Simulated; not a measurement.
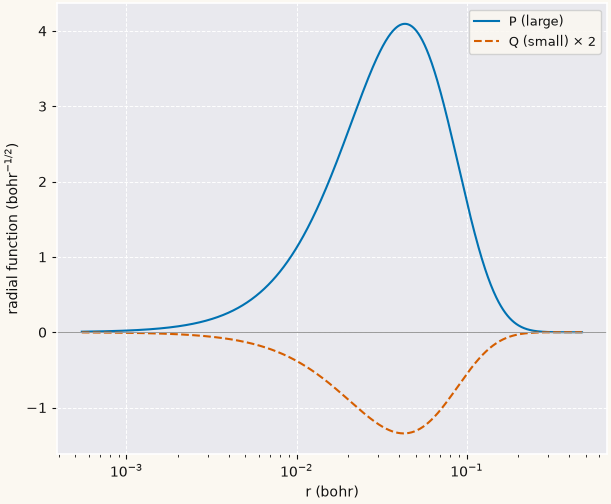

The uranium ion U⁷⁵⁺ in the configuration [Ne] 3s2 3p5 (3p1/2: 2, 3p3/2: 3). Level of theory: Dirac Kohn-Sham, PBEsol, spin-unpolarised, spherical densities, finite nucleus. Computed with the in-house radial solver.

```
Z 92
configuration [Ne] 3s2 3p5 4s0 3d0
relativity Dirac
functional pbe_sol,pbe_sol
spin unpolarised
j_filling energy
nucleus finite rms 5.8571 fm
c 137.035999084
```

The plot shows the large and small radial components of one occupied spinor.

### Which spinor (n, l, j) is it?

It is 2p3/2. The spinor has κ = −2: the large component has l = 1 and 0 radial nodes, the small one has l = 2. The small component carries 2.6 % of the norm; ⟨r⟩ = 0.0553 bohr and the eigenvalue is −23.51 keV. The nodes of P give n − l − 1 and its extent picks the shell; Q has as many nodes as P for κ < 0 and one more for κ > 0.

The run behind this took 0.06 s of wall time on one thread (processor not recorded).
